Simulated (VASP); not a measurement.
MgSe

```cif
data_structure
_symmetry_space_group_name_H-M 'P 1'
_symmetry_Int_Tables_number 1
_cell_length_a 5.3839
_cell_length_b 5.3839
_cell_length_c 5.3839
_cell_angle_alpha 90.000
_cell_angle_beta 90.000
_cell_angle_gamma 90.000
_cell_volume 156.06
loop_
_atom_site_label
_atom_site_type_symbol
_atom_site_fract_x
_atom_site_fract_y
_atom_site_fract_z
_atom_site_occupancy
Mg1 Mg 0.00000 0.00000 0.00000 1
Mg2 Mg 0.50000 0.50000 0.00000 1
Mg3 Mg 0.50000 0.00000 0.50000 1
Mg4 Mg 0.00000 0.50000 0.50000 1
Se1 Se 0.50000 0.00000 0.00000 1
Se2 Se 0.00000 0.50000 0.00000 1
Se3 Se 0.00000 0.00000 0.50000 1
Se4 Se 0.50000 0.50000 0.50000 1
```

Space group Fm-3m; a generated structure, not necessarily the stable one.

These are results of VASP, Kohn-Sham DFT of a periodic cell, LDA, VASP PAW LDA potentials, recommended, not measurements.

What will maps of the valence pseudo-density show?

Answer. Mg–Se (2.69 Å): ρ at the midpoint is about 0.26 e/Å³.

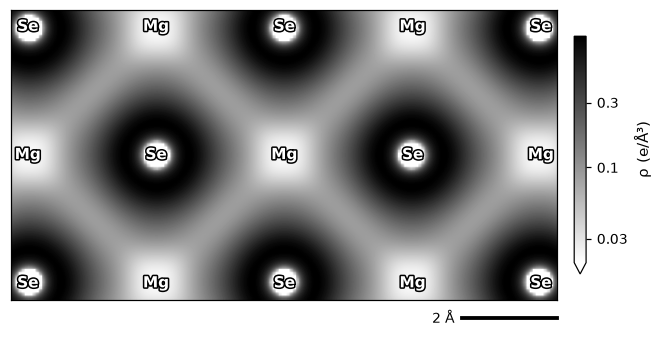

Computed valence pseudo-density on the (001) plane of the conventional cell. 

Timing: the VASP run behind this (2 atoms in its input) took 8.6 s of wall time on one MPI rank of Intel Xeon Platinum 8259CL (Skylake/Cascade Lake). The command was `mpirun -np 1 vasp_std > vasp.out`. The host was shared with other jobs, which can slow a run.
